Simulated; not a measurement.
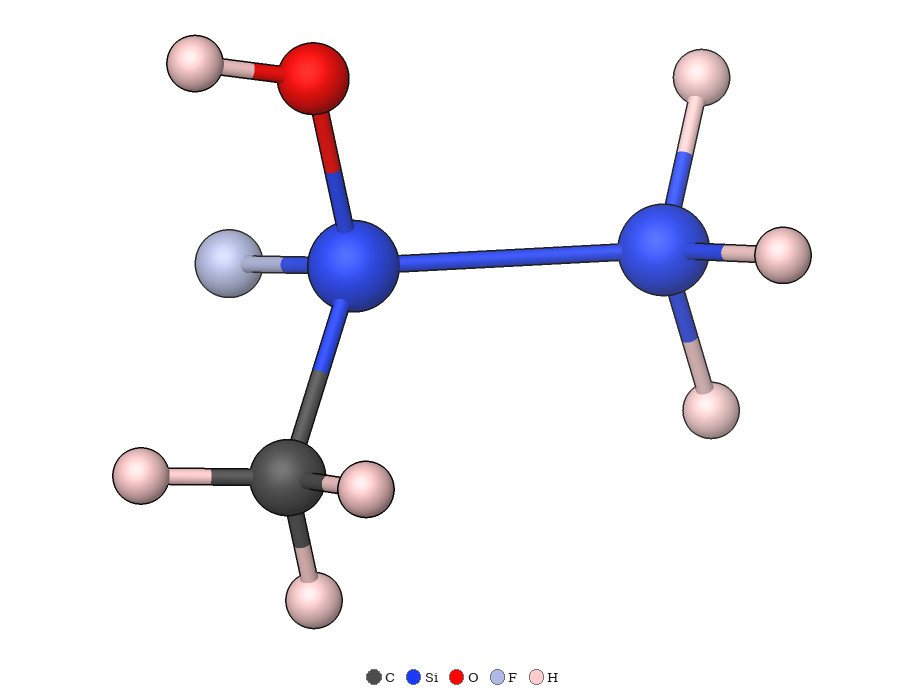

The structure as it stands in the input.

Input:

```yaml
crystal:
  periodic: [false, false, false]
  atoms:
    - {symbol: C, position_ang: [-1.714329, 0.185037, -0.068165]}
    - {symbol: Si, position_ang: [0.054841, 0.411082, 0.448994]}
    - {symbol: O, position_ang: [0.351282, -0.224478, 1.931237]}
    - {symbol: F, position_ang: [0.308166, 1.998252, 0.497933]}
    - {symbol: Si, position_ang: [1.638723, -0.549590, -0.984097]}
    - {symbol: H, position_ang: [-1.890054, 0.628703, -1.051184]}
    - {symbol: H, position_ang: [-2.391478, 0.669297, 0.642027]}
    - {symbol: H, position_ang: [-1.972078, -0.875434, -0.119659]}
    - {symbol: H, position_ang: [-0.240867, -0.009543, 2.654207]}
    - {symbol: H, position_ang: [1.496548, 0.025546, -2.349730]}
    - {symbol: H, position_ang: [1.416948, -2.018597, -1.071641]}
    - {symbol: H, position_ang: [3.019398, -0.295478, -0.495924]}
basis:
  gaussian: {orbitals: "6-31G*"}
hamiltonian: {xc: {name: revPBE}}
md: {timestep: 1 fs, n_steps: 20, ensemble: nve, temperature: 700, initial_velocities: maxwell_boltzmann, seed: 781}
```

It was started with:

```sh
dft run in.yaml --threads 4 --pin off --events-out ev --progress --plain --max-ram 10444MiB
```

Result (its end):

```
mean field -21666.23771517 eV, -796.2195501292 hartree, gradient 2.1e-5 eV, S^2 0.000000; 1 other end points of the search recorded, 0 dependent functions left out
the calculation of the forces begins
reference -21666.23776334 eV, -796.2195518992 hartree; 29, 29 occupied and 68, 68 virtual orbitals, 1154 factors
md step    20: t =    20.00 fs  T =   328.8 K  F+E_penalty+E_count = -21666.23771517 eV  E_kin = 0.424981 eV  conserved = -21665.81273423 eV  (28 SCF iters)
Total energy: -21666.23776334 eV, -796.2195518992 hartree
Atom 0 at    -1.678278     0.193775    -0.293241 Å, force     2.144850     0.449660     2.481002 eV/Å
Atom 1 at     0.094700     0.417456     0.492223 Å, force    -0.559449     0.688614     0.428073 eV/Å
Atom 2 at     0.482307    -0.268192     2.026721 Å, force    -1.836537     0.051814    -0.182426 eV/Å
Atom 3 at     0.258553     2.087918     0.543149 Å, force     0.076827    -1.040430     0.085176 eV/Å
Atom 4 at     1.547318    -0.580700    -0.976476 Å, force     1.872473     0.690099    -0.121959 eV/Å
Atom 5 at    -1.538798     0.307133    -1.312361 Å, force     0.207526     0.467853    -2.596043 eV/Å
Atom 6 at    -2.356991     0.906102     0.092815 Å, force    -1.057721     1.255898     0.451204 eV/Å
Atom 7 at    -2.073572    -0.753330    -0.113168 Å, force    -0.845854    -2.233086     0.357240 eV/Å
Atom 8 at    -0.371384    -0.499527     2.516839 Å, force     1.177537     0.385710    -0.421327 eV/Å
Atom 9 at     0.950243    -0.332586    -2.304577 Å, force    -0.104590    -0.021735    -0.553335 eV/Å
Atom 10 at     1.724851    -2.060136    -0.800205 Å, force    -0.034521     0.003979     0.080816 eV/Å
Atom 11 at     2.966116     0.145763    -0.973845 Å, force    -1.040541    -0.698374    -0.008422 eV/Å
Dipole moment:    -0.516226    -0.319518     0.044349 e Å
```

Self-consistency was reached.

Time and hardware: the run behind this (12 atoms in its input) took 25 s on 4 threads of Arm Neoverse V1. The host was shared, so the time is rough. The program was a development build.
